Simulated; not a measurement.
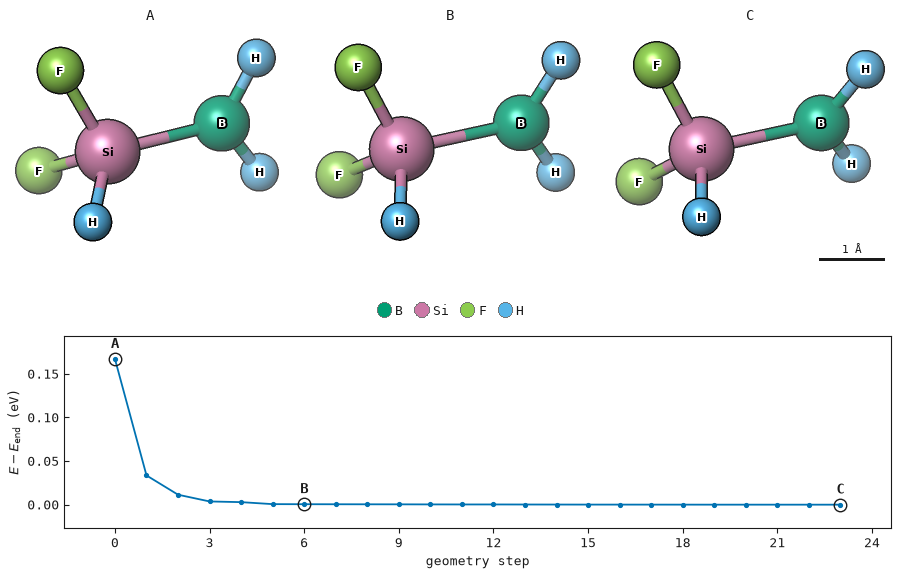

Frames of a relaxation of BSiH₃F₂, marked on the history of the run. The picture is a ball-and-stick view, seen at a tilt.

Method: RKS PBE0-D4/def2-TZVP.

Input file:
```yaml
crystal:
  periodic: [false, false, false]
  atoms:
    - {symbol: B, position_ang: [-0.751370, 0.969370, -0.073540]}
    - {symbol: Si, position_ang: [0.509920, -0.512830, 0.002480]}
    - {symbol: F, position_ang: [0.746420, -1.070040, 1.496280]}
    - {symbol: F, position_ang: [-0.090890, -1.842050, -0.686810]}
    - {symbol: H, position_ang: [-1.144310, 1.376000, -1.096440]}
    - {symbol: H, position_ang: [-1.133140, 1.509400, 0.889670]}
    - {symbol: H, position_ang: [1.863380, -0.429860, -0.531630]}
basis:
  gaussian: {orbitals: def2-TZVP}
hamiltonian: {xc: pbe0, dispersion: d4}
relax: {f_tol: 0.005, max_steps: 200}
```

Command:
```bash
dft run in.yaml --threads 2 --pin off --events-out ev --progress --plain --max-ram 4352MiB
```

Q: Describe the path.

A: The energy falls by 0.167 eV in 23 geometry steps. Largest force component: 2.5 eV/Å at the start, 0.0034 eV/Å at the end. The forces were under the threshold at step 17 (counted from 0), but the run went on from there. The largest move after the best rigid fit is that of H6, 0.36 Å. Largest moves by element: H 0.36 Å, F 0.17 Å, Si 0.10 Å, B 0.01 Å. Among the contacts that change: B1–Si2 1.948 → 2.012 Å, Si2–H7 1.457 → 1.486 Å, B1–H5 1.169 → 1.194 Å, Si2–F3 1.612 → 1.594 Å. Bond angles that change, for instance: B1–Si2–H7 122.9° → 112.5°, F3–Si2–F4 99.5° → 106.1°, F3–Si2–H7 102.9° → 107.5°. Among other motions, groups turn about B1–Si2 by about 25°. Cost: 20 s on 2 threads of AMD EPYC 9R45 96-Core, with other jobs on the host. From step 0 to 6: H6 moves most (0.13 Å), energy −0.167 eV. From step 6 to 23: H6 moves most (0.23 Å), energy −0.001 eV.

| step | E − E(0), eV | largest force component, eV/Å |
| --- | --- | --- |
| 0 | 0.0000 | 2.5250 |
| 1 | -0.1335 | 1.1812 |
| 2 | -0.1556 | 0.3136 |
| 3 | -0.1634 | 0.1827 |
| 4 | -0.1641 | 0.3089 |
| 5 | -0.1664 | 0.0211 |
| 6 | -0.1665 | 0.0052 |
| 7 | -0.1666 | 0.0192 |
| 8 | -0.1666 | 0.0246 |
| 9 | -0.1667 | 0.0248 |
| 10 | -0.1667 | 0.0253 |
| 11 | -0.1668 | 0.0287 |
| 12 | -0.1668 | 0.0411 |
| 13 | -0.1669 | 0.0421 |
| 14 | -0.1669 | 0.0286 |
| 15 | -0.1670 | 0.0107 |
| 16 | -0.1670 | 0.0066 |
| 17 | -0.1670 | 0.0036 |
| 18 | -0.1670 | 0.0230 |
| 19 | -0.1670 | 0.0081 |
| 20 | -0.1670 | 0.0067 |
| 21 | -0.1670 | 0.0004 |
| 22 | -0.1670 | 0.0017 |
| 23 | -0.1671 | 0.0034 |
